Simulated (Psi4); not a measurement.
**Geometry relaxation of AlO**

- system: AlO (oxoaluminum), multiplicity 2, SMILES [O]=[Al]
- method: M06-2X/6-31G**, UKS (Psi4 1.11)

The geometry comes from this level: GFN2-xTB.

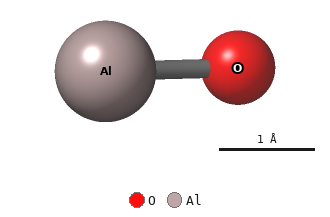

Fig. 1: The input geometry (ball-and-stick view, seen at a tilt). Sticks mark near contacts.

### Results in brief

| quantity | value |
| --- | --- |
| outcome | converged |
| total energy | −317.534372 hartree |
| basis functions | 34 |
| ⟨S²⟩ | 0.761 |
| dipole moment | 4.41 D |
| hardware | 1 thread of Intel Xeon (Sapphire Rapids), 64 GiB of memory available, shared host |
| wall time | 26 s |
| peak memory | 0.36 GiB |

### Input (run_ase.py)
```python
import numpy as np
from ase.calculators.psi4 import Psi4
from ase.io import read
from ase.optimize import BFGSLineSearch

a = read('alo.xyz')
calc = Psi4(atoms=a, method='m06-2x', basis='6-31G**', memory='1600MB', num_threads=1, charge=0, multiplicity=2, label='alo', reference='uks')
a.calc = calc

opt = BFGSLineSearch(a)
done = opt.run(fmax=0.05, steps=60)
print('converged:', done)
for s, p in zip(a.symbols, a.positions):
    print(f'{s:2s} {p[0]:12.6f} {p[1]:12.6f} {p[2]:12.6f}')
```

### File alo.xyz
```
2
AlO
O      0.000000     0.000000     0.000000
Al     0.000000     0.000000     1.570050
```

Launched with:
```bash
python run_ase.py
```

### The program's output
```
gradient() will perform analytic gradient computation.

   => Loading Basis Set <=

    Name: 6-31G**
    Role: ORBITAL
    Keyword: BASIS

         ---------------------------------------------------------
                                   SCF
                              UKS Reference
                        1 Threads,   1525 MiB Core
         ---------------------------------------------------------

  ==> Geometry <==

    Molecular point group: c1
    Full point group: C_inf_v

    Geometry (in Angstrom), charge = 0, multiplicity = 2:

       Center              X                  Y                   Z               Mass
    ------------   -----------------  -----------------  -----------------  -----------------
         O           -0.000000000000    -0.000000000000    -1.017033081326    15.994914619570
         AL           0.000000000000     0.000000000000     0.602906957400    26.981538530000

  Running in c1 symmetry.

  Rotational constants: A = ************  B =      0.63971  C =      0.63971 [cm^-1]
  Rotational constants: A = ************  B =  19177.90902  C =  19177.90902 [MHz]
  Nuclear repulsion =   33.973127766498365

  Charge       = 0
  Multiplicity = 2
  Electrons    = 21
  Nalpha       = 11
  Nbeta        = 10

  ==> Algorithm <==

  SCF Algorithm Type is DF.
  DIIS enabled.
  MOM disabled.
  Fractional occupation disabled.
  Guess Type is SAD.
  Energy threshold   = 1.00e-08
  Density threshold  = 1.00e-08
  Integral threshold = 1.00e-12

  ==> Primary Basis <==

  Basis Set: 6-31G**
    Blend: 6-31G**
    Number of shells: 14
    Number of basis functions: 34
    Number of Cartesian functions: 34
    Spherical Harmonics?: false
    Max angular momentum: 2

  ==> DFT Potential <==

   => LibXC <=

    Version 7.1.2

   => Composite Functional: M06-2X <=

    Deriv               =              1
    GGA                 =           TRUE
    Meta                =           TRUE

    Exchange Hybrid     =           TRUE
    MP2 Hybrid          =          FALSE

   => Exchange Functionals <=

    1.0000   XC_HYB_MGGA_X_M06_2X

   => Exact (HF) Exchange <=

    0.5400               HF

   => Correlation Functionals <=

    1.0000   XC_MGGA_C_M06_2X

   => LibXC Density Thresholds  <==

    XC_MGGA_C_M06_2X:  1.00E-12
    XC_HYB_MGGA_X_M06_2X:  1.00E-15

   => Molecular Quadrature <=

    Radial Scheme          =       TREUTLER
    Pruning Scheme         =           NONE
    Nuclear Scheme         =       TREUTLER

    Blocking Scheme        =         OCTREE
    BS radius alpha        =              1
    Pruning alpha          =              1
    Radial Points          =             75
    Spherical Points       =            302
    Total Points           =          43445
    Total Blocks           =            408
    Max Points             =            256
    Max Functions          =             34
    Weights Tolerance      =       1.00E-15

   => Loading Basis Set <=

    Name: (6-31G** AUX)
    Role: JKFIT
    Keyword: DF_BASIS_SCF

  ==> Integral Setup <==

  DFHelper Memory: AOs need 0.002 GiB; user supplied 1.020 GiB.
  SCF_SUBTYPE=INCORE selected. In-core MEM_DF algorithm will be used.
  Using in-core AOs.

  ==> MemDFJK: Density-Fitted J/K Matrices <==

    J tasked:                   Yes
    K tasked:                   Yes
    wK tasked:                   No
    Memory [MiB]:              1044
    Algorithm:                 Core
    Schwarz Cutoff:           1E-12
    Mask sparsity (%):       0.1730
    Fitting Condition:        1E-10

   => Auxiliary Basis Set <=

  Basis Set: (6-31G** AUX)
    Blend: CC-PVDZ-JKFIT
    Number of shells: 60
    Number of basis functions: 211
    Number of Cartesian functions: 211
    Spherical Harmonics?: false
    Max angular momentum: 3

  Cached 100.0% of DFT collocation blocks in 0.097 [GiB].

  Minimum eigenvalue in the overlap matrix is 9.5747497444E-03.
  Reciprocal condition number of the overlap matrix is 1.9818955263E-03.
    Using symmetric orthogonalization.

  ==> Pre-Iterations <==

  SCF Guess: Superposition of Atomic Densities via on-the-fly atomic UHF (no occupation information).

   -------------------------
    Irrep   Nso     Nmo
   -------------------------
     A         34      34
   -------------------------
    Total      34      34
   -------------------------

  ==> Iterations <==

                           Total Energy        Delta E     RMS |[F,P]|

   @DF-UKS iter SAD:  -316.78744750269556   -3.16787e+02   0.00000e+00
   @DF-UKS iter   1:  -317.17416774708943   -3.86720e-01   2.46674e-02 DIIS/ADIIS
   @DF-UKS iter   2:  -312.17208496495630    5.00208e+00   7.04648e-02 DIIS/ADIIS
   @DF-UKS iter   3:  -317.27595961666259   -5.10387e+00   2.17435e-02 DIIS/ADIIS
   @DF-UKS iter   4:  -317.48680783856400   -2.10848e-01   8.38074e-03 DIIS/ADIIS
   @DF-UKS iter   5:  -317.53076005321594   -4.39522e-02   1.90978e-03 DIIS/ADIIS
   @DF-UKS iter   6:  -317.53271131183021   -1.95126e-03   1.06359e-03 DIIS/ADIIS
   @DF-UKS iter   7:  -317.53374080199239   -1.02949e-03   4.61371e-04 DIIS/ADIIS
   @DF-UKS iter   8:  -317.53419879918732   -4.57997e-04   1.47246e-04 DIIS/ADIIS
   @DF-UKS iter   9:  -317.53430064233766   -1.01843e-04   1.70646e-04 DIIS/ADIIS
   @DF-UKS iter  10:  -317.53436200894299   -6.13666e-05   5.03324e-05 DIIS
   @DF-UKS iter  11:  -317.53437062145173   -8.61251e-06   1.96646e-05 DIIS
   @DF-UKS iter  12:  -317.53437179856871   -1.17712e-06   5.05639e-06 DIIS
   @DF-UKS iter  13:  -317.53437187800250   -7.94338e-08   8.12030e-07 DIIS
   @DF-UKS iter  14:  -317.53437188045393   -2.45143e-09   2.04553e-07 DIIS
   @DF-UKS iter  15:  -317.53437188062099   -1.67063e-10   2.42106e-08 DIIS
   @DF-UKS iter  16:  -317.53437188062389   -2.89901e-12   1.65595e-08 DIIS
   @DF-UKS iter  17:  -317.53437188062412   -2.27374e-13   1.07361e-09 DIIS
  Energy and wave function converged.

  ==> Post-Iterations <==

   Electrons on quadrature grid:
      Nalpha   =   11.0000037500 ; deviation = 3.750e-06
      Nbeta    =   10.0000038061 ; deviation = 3.806e-06
      Ntotal   =   21.0000075561 ; deviation = 7.556e-06

   @Spin Contamination Metric:   1.062085387E-02
   @S^2 Expected:                7.500000000E-01
   @S^2 Observed:                7.606208539E-01
   @S   Expected:                5.000000000E-01
   @S   Observed:                5.000000000E-01

    Orbital Energies [Eh]
    ---------------------

    Alpha Occupied:

       1A    -56.879633     2A    -19.598287     3A     -4.404019
       4A     -2.903449     5A     -2.902437     6A     -2.902437
       7A     -0.990450     8A     -0.435568     9A     -0.342309
      10A     -0.342309    11A     -0.319296

    Alpha Virtual:

      12A     -0.013840    13A     -0.013840    14A      0.068054
      15A      0.146965    16A      0.218542    17A      0.218542
      18A      0.326147    19A      0.475969    20A      0.475984
      21A      0.560425    22A      0.560425    23A      0.853810
      24A      1.107736    25A      1.107736    26A      1.127844
      27A      1.355474    28A      1.932938    29A      1.933262
      30A      2.021703    31A      2.096047    32A      2.096047
      33A      2.562621    34A      3.652646

    Beta Occupied:

       1A    -56.876664     2A    -19.591233     3A     -4.401055
       4A     -2.901562     5A     -2.901562     6A     -2.895560
       7A     -0.958934     8A     -0.356397     9A     -0.329501
      10A     -0.329501

    Beta Virtual:

      11A     -0.120538    12A      0.000856    13A      0.000856
      14A      0.054379    15A      0.130986    16A      0.209503
      17A      0.209503    18A      0.343276    19A      0.494486
      20A      0.494499    21A      0.573336    22A      0.573336
      23A      0.867834    24A      1.113196    25A      1.113196
      26A      1.162298    27A      1.358141    28A      1.937728
      29A      1.938067    30A      2.005850    31A      2.106412
      32A      2.106412    33A      2.568235    34A      3.667175

    Final Occupation by Irrep:
              A
    DOCC [    10 ]
    SOCC [     1 ]
    NA   [    11 ]
    NB   [    10 ]

  @DF-UKS Final Energy:  -317.53437188062412

   => Energetics <=

    Nuclear Repulsion Energy =             33.9731277664983651
    One-Electron Energy =                -508.8373876133912290
    Two-Electron Energy =                 170.2699831139926800
    DFT Exchange-Correlation Energy =     -12.9400951477239303
    Empirical Dispersion Energy =           0.0000000000000000
    VV10 Nonlocal Energy =                  0.0000000000000000
    Total Energy =                       -317.5343718806241213

  UHF NO Occupations:
  HONO-2 :    9  A 1.9998157
  HONO-1 :   10  A 1.9950836
  HONO-0 :   11  A 1.0000000
  LUNO+0 :   12  A 0.0049164
  LUNO+1 :   13  A 0.0001843
  LUNO+2 :   14  A 0.0001843
  LUNO+3 :   15  A 0.0000353

Computation Completed

Properties will be evaluated at   0.000000,   0.000000,   0.000000 [a0]

Properties computed using the SCF density matrix

 Multipole Moments:

 ------------------------------------------------------------------------------------
     Multipole            Electronic (a.u.)      Nuclear  (a.u.)        Total (a.u.)
 ------------------------------------------------------------------------------------

 L = 1.  Multiply by 2.5417464519 to convert [e a0] to [Debye]
 Dipole X            :          0.0000000           -0.0000000            0.0000000
 Dipole Y            :          0.0000000           -0.0000000            0.0000000
 Dipole Z            :          2.3000497           -0.5640345            1.7360152
 Magnitude           :                                                    1.7360152

 ------------------------------------------------------------------------------------

	total time  =          3 seconds =       0.05 minutes

         ------------------------------------------------------------
                                   SCF GRAD
         ------------------------------------------------------------

  ==> Geometry <==

    Molecular point group: c1
    Full point group: C_inf_v

    Geometry (in Angstrom), charge = 0, multiplicity = 2:

       Center              X                  Y                   Z               Mass
    ------------   -----------------  -----------------  -----------------  -----------------
         O           -0.000000000000    -0.000000000000    -1.017033081326    15.994914619570
         AL           0.000000000000     0.000000000000     0.602906957400    26.981538530000

  Nuclear repulsion =   33.973127766498372

  ==> Basis Set <==

  Basis Set: 6-31G**
    Blend: 6-31G**
    Number of shells: 14
    Number of basis functions: 34
    Number of Cartesian functions: 34
    Spherical Harmonics?: false
    Max angular momentum: 2

  ==> DFJKGrad: Density-Fitted SCF Gradients <==

    Gradient:                    1
    J tasked:                  Yes
    K tasked:                  Yes
    wK tasked:                  No
    Integrals threads:           1
    Memory [MiB]:             1144
    Schwarz Cutoff:          1E-12
    Fitting Condition:       1E-10

   => Auxiliary Basis Set <=

  Basis Set: (6-31G** AUX)
    Blend: CC-PVDZ-JKFIT
    Number of shells: 60
    Number of basis functions: 211
    Number of Cartesian functions: 211
    Spherical Harmonics?: false
    Max angular momentum: 3

  ==> DFT Potential <==

   => LibXC <=

    Version 7.1.2

   => Composite Functional: M06-2X <=

    Deriv               =              1
    GGA                 =           TRUE
    Meta                =           TRUE

    Exchange Hybrid     =           TRUE
    MP2 Hybrid          =          FALSE

   => Exchange Functionals <=

    1.0000   XC_HYB_MGGA_X_M06_2X

   => Exact (HF) Exchange <=

    0.5400               HF

   => Correlation Functionals <=

    1.0000   XC_MGGA_C_M06_2X

   => LibXC Density Thresholds  <==

    XC_MGGA_C_M06_2X:  1.00E-12
    XC_HYB_MGGA_X_M06_2X:  1.00E-15

   => Molecular Quadrature <=

    Radial Scheme          =       TREUTLER
    Pruning Scheme         =           NONE
    Nuclear Scheme         =       TREUTLER

    Blocking Scheme        =         OCTREE
    BS radius alpha        =              1
    Pruning alpha          =              1
    Radial Points          =             75
    Spherical Points       =            302
    Total Points           =          43445
    Total Blocks           =            408
    Max Points             =            256
    Max Functions          =             34
    Weights Tolerance      =       1.00E-15

  -Total Gradient:
     Atom            X                  Y                   Z
    ------   -----------------  -----------------  -----------------
       1        0.000000000000    -0.000000000000     0.000084642200
       2        0.000000000000     0.000000000000     0.000012384364

	total time  =          1 seconds =       0.02 minutes
```

### Standard output
```
Step[ FC]     Time          Energy          fmax
BFGSLineSearch:    0[  0] 18:08:44    -8640.498444       2.1823
BFGSLineSearch:    1[  2] 18:08:55    -8640.548659       0.3551
BFGSLineSearch:    2[  3] 18:08:59    -8640.550336       0.0561
BFGSLineSearch:    3[  4] 18:09:05    -8640.550369       0.0044
converged: True
O      0.000000     0.000000    -0.025400
Al     0.000000     0.000000     1.594540
```

### Trajectory as extended XYZ (Å, eV, eV/Å), 5 frames, from step=0 to step=4
```
2
Properties=species:S:1:pos:R:3:forces:R:3 step=0 energy=-8640.49851
O     0.0000    0.0000    0.0000    0.0000   0.0000  -2.1823
Al    0.0000    0.0000    1.5700    0.0000   0.0000   2.1794
2
Properties=species:S:1:pos:R:3:forces:R:3 step=1 energy=-8639.45463
O     0.0000    0.0000   -0.2510    0.0000   0.0000   4.1657
Al    0.0000    0.0000    1.7188    0.0000   0.0000  -4.1807
2
Properties=species:S:1:pos:R:3:forces:R:3 step=2 energy=-8640.54873
O     0.0000    0.0000   -0.0375    0.0000   0.0000   0.3519
Al    0.0000    0.0000    1.5923    0.0000   0.0000  -0.3551
2
Properties=species:S:1:pos:R:3:forces:R:3 step=3 energy=-8640.55041
O     0.0000    0.0000   -0.0323    0.0000   0.0000   0.0514
Al    0.0000    0.0000    1.5892    0.0000   0.0000  -0.0561
2
Properties=species:S:1:pos:R:3:forces:R:3 step=4 energy=-8640.55044
O     0.0000    0.0000   -0.0313    0.0000   0.0000  -0.0043
Al    0.0000    0.0000    1.5886    0.0000   0.0000  -0.0006
```

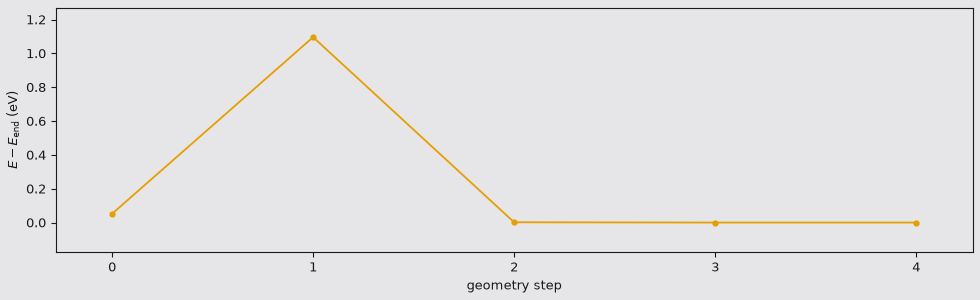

Fig. 2: Progress of the relaxation, step by step (steps are counted from 0).

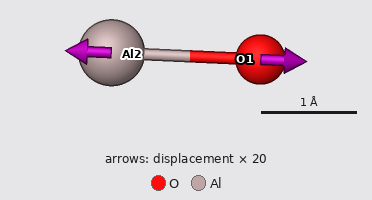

Fig. 3: The starting structure with the displacements as pink arrows, magnified 20 times (ball-and-stick view, seen at a tilt). The two geometries are laid on each other by the best rigid fit. Over 4 geometry steps the energy falls by 0.052 eV. The largest force component goes from 2.2 to 0.0043 eV/Å. The largest moves after the best rigid fit, 0.025 Å, are those of O1 and Al2. By element the largest moves are O 0.025 Å, Al 0.025 Å. Among the contacts that change: O1–Al2 1.570 → 1.620 Å. (Atoms are counted from 1 in the order of the input.)
